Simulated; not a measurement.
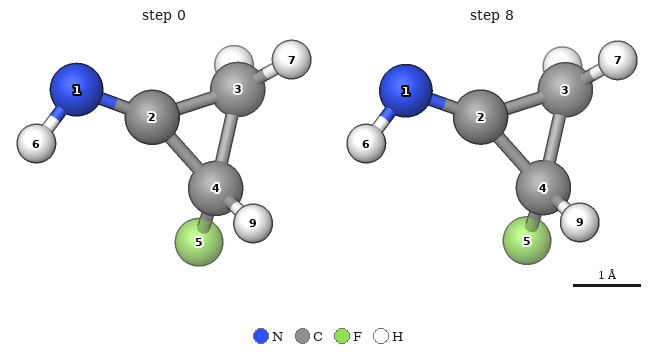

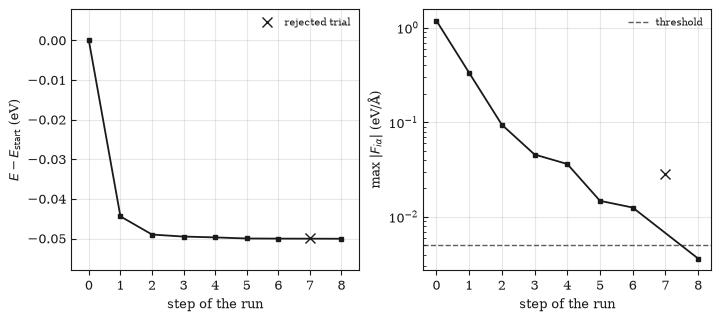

First and last geometry of a relaxation of C3H4FN, with the history of the run. The picture is a ball-and-stick view, seen at a tilt.

The start comes from PBE-D4/def2-SVP.

Method: RKS PBE0-D4/def2-TZVP. Settings: force threshold 0.005 eV/Å; at most 150 steps.

### Read the history and describe the run.

It converged. The largest move after the best rigid fit is that of an H atom, 0.031 Å. Largest moves by element: H 0.031 Å, N 0.026 Å, F 0.025 Å, C 0.014 Å. Near-neighbour distances that change, for instance: C–H 1.107 → 1.086 Å, C–N 1.270 → 1.252 Å, H–N 1.039 → 1.022 Å, C–C 1.480 → 1.464 Å. The energy falls by 0.050 eV in 7 accepted moves (8 points after the start). Largest force component: 1.2 eV/Å at the start, 0.0036 eV/Å at the end. The line search rejected the trial step at point 7 of the run, counted from 0.

```json
{"step": "0", "E − E(0), eV": "0.0000", "largest force component, eV/Å": "1.1925", "note": ""}
{"step": "1", "E − E(0), eV": "-0.0444", "largest force component, eV/Å": "0.3352", "note": ""}
{"step": "2", "E − E(0), eV": "-0.0490", "largest force component, eV/Å": "0.0945", "note": ""}
{"step": "3", "E − E(0), eV": "-0.0495", "largest force component, eV/Å": "0.0457", "note": ""}
{"step": "4", "E − E(0), eV": "-0.0497", "largest force component, eV/Å": "0.0363", "note": ""}
{"step": "5", "E − E(0), eV": "-0.0500", "largest force component, eV/Å": "0.0148", "note": ""}
{"step": "6", "E − E(0), eV": "-0.0500", "largest force component, eV/Å": "0.0126", "note": ""}
{"step": "7", "E − E(0), eV": "-0.0500", "largest force component, eV/Å": "0.0283", "note": "rejected"}
{"step": "8", "E − E(0), eV": "-0.0500", "largest force component, eV/Å": "0.0036", "note": ""}
```

The PBE0-D4/def2-TZVP relaxation behind this (9 atoms in its input) took 38 s (wall time) on 2 threads of Arm Neoverse V1. Launch command: `dft run in.yaml --threads 2 --pin off --events-out ev --progress --plain --max-ram 4352MiB`. The host was shared, so the time is rough. The program was a development build.
